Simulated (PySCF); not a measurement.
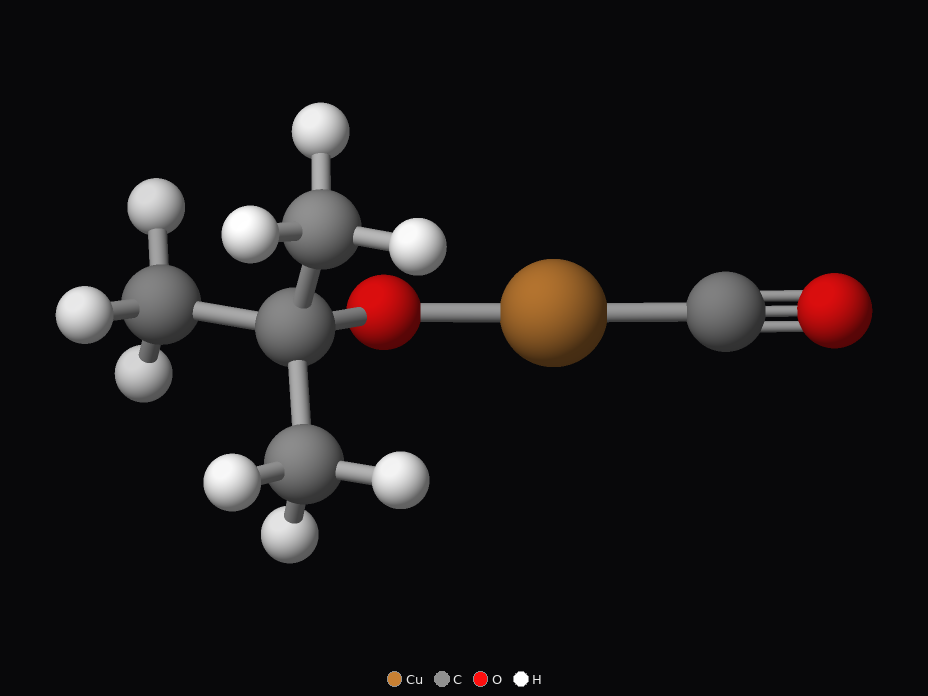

Charge 0, singlet. The geometry was computed by an optimisation with PBE0-D3(BJ)/def2-SVP. No frequency run is at hand to confirm it as a minimum. Method: PBE/pcJ-1 (pcSseg-1 on Cu), gas phase (PySCF 2.14.0).

Predict the main results.

The species is C₅H₉CuO₂ (`CC(C)(C)[O][Cu]<-[C-]#[O+]`).
- dipole moment: 2.01 D
- HOMO energy (Kohn–Sham orbital): −5.26 eV
- LUMO energy (Kohn–Sham orbital): −2.93 eV
- HOMO–LUMO gap: 2.33 eV

The PBE/pcJ-1 Cu:pcSseg-1 indirect spin-spin coupling run behind this (17 atoms in its input) needed 1.8 min on one thread of Arm Neoverse V1, with a peak memory of 1.3 GiB. The host was shared, so the time is rough.
